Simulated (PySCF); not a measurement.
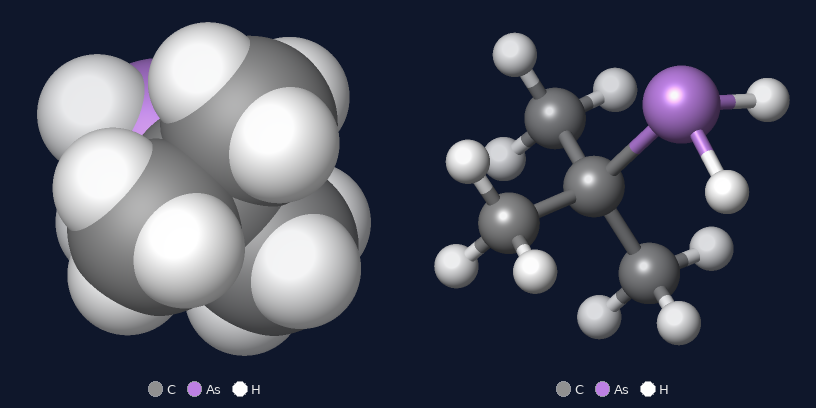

Two views of one molecule.

What does the picture show?

The molecule is C₄H₁₁As. SMILES: `CC(C)(C)[AsH2]`. It has no ring. This geometry has Cs symmetry. Coordination: 4 C tetrahedral; 1 As trigonal pyramidal.

More results for the same structure follow; atom numbers are the same in all pictures, views and colours differ. The geometry was computed by an optimisation with PBE0-D3(BJ)/def2-SVP. No frequency run is at hand to confirm it as a minimum.

**Shape**

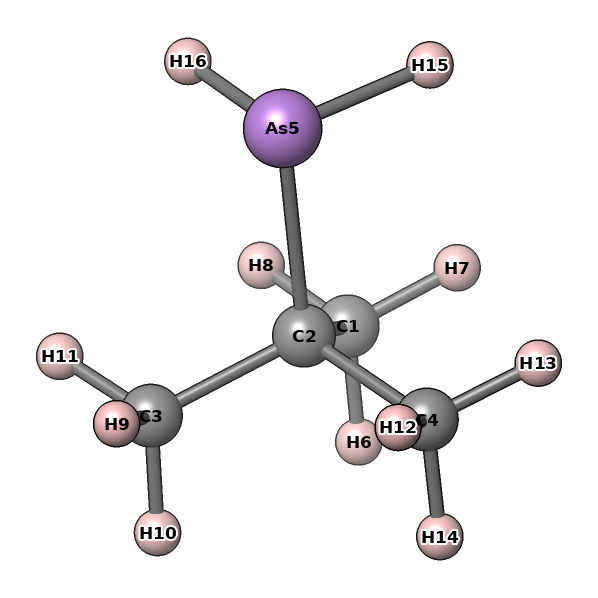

C1 lies behind C2. The molecule seen a little off the C2–C1 bond, C2 in front. Atoms fade into the background with distance from the viewer. No frequency run is at hand to confirm it as a minimum.

What is the torsion angle As5–C2–C1–H6? The sign is positive where the front bond must turn clockwise to cover the back bond.

Answer. 180°, antiperiplanar (anti). The bonds about C2–C1 are staggered.

**Dipole moment**

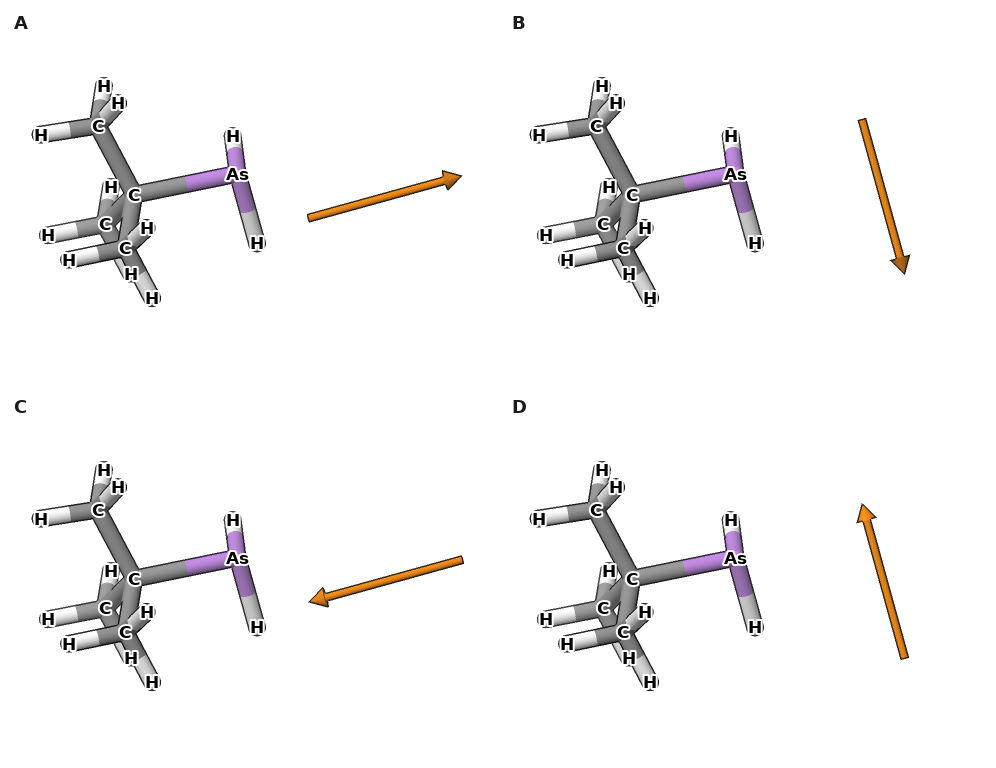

The same molecule four times, each with an arrow. No frequency run is at hand to confirm it as a minimum. Level of theory: CAM-B3LYP/def2-SVPD, gas phase (PySCF 2.14.0).

Which arrow points along the dipole moment, from the negative to the positive end?

Answer. C. The dipole moment is 1.08 D.

**Excitation**

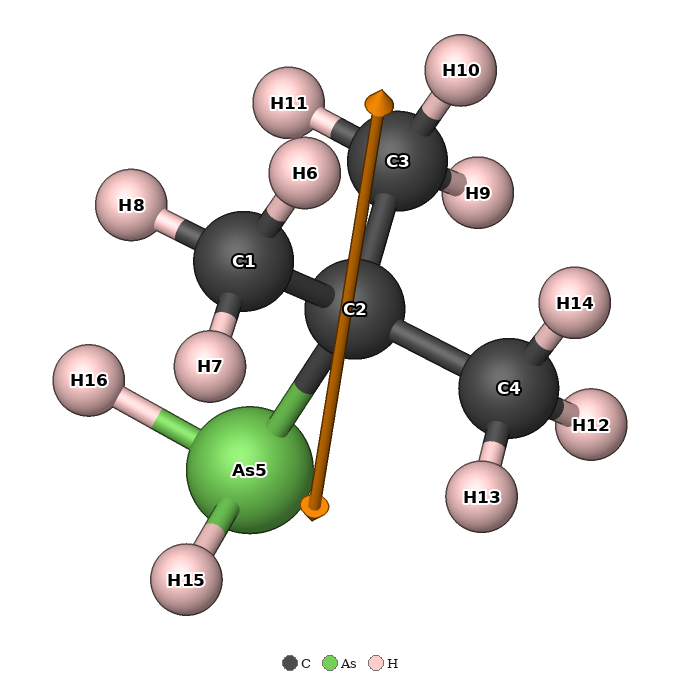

The double arrow shows the direction of the transition dipole to excited singlet state 3 (its length means nothing). No frequency run is at hand to confirm it as a minimum. Method: TDDFT CAM-B3LYP/def2-SVPD, vertical, IEF-PCM tetrahydrofuran (non-equilibrium linear response), core orbitals frozen in the response (PySCF 2.14.0).

How is the transition polarised?

Answer. Close to the long direction C1···As5.

Give its energy, strength and character.

Answer. 6.77 eV (183 nm), oscillator strength 0.31, mainly HOMO → LUMO+1 (weight 0.76); transition dipole 3.49 D.

**NMR shielding**

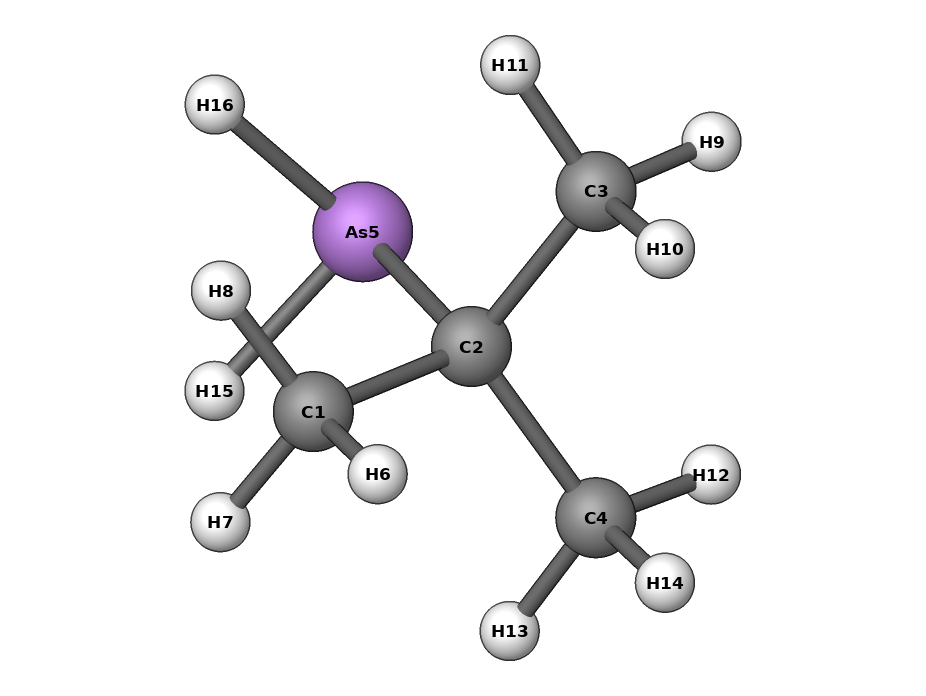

The questions are on isotropic NMR shieldings of the C atoms. No frequency run is at hand to confirm it as a minimum. Level of theory: GIAO PBE0/pcSseg-1 NMR shielding, non-relativistic, IEF-PCM benzene (PySCF 2.14.0).

List the isotropic NMR shieldings of the C atoms.

| atom | σ (ppm) |
| --- | --- |
| C1 | 145.0 |
| C2 | 150.8 |
| C3 | 153.4 |
| C4 | 153.4 |

Wall time of the runs with 16 atoms in the input: PBE0/pcSseg-1 NMR shielding, 31 s; TDDFT CAM-B3LYP/def2-SVPD (2 runs), 45 to 53 s each; PBE0-D3(BJ)/def2-SVP geometry optimisation, 50 s. They ran on one thread (processor not recorded). The times give a sense of scale, and aren't a controlled comparison.
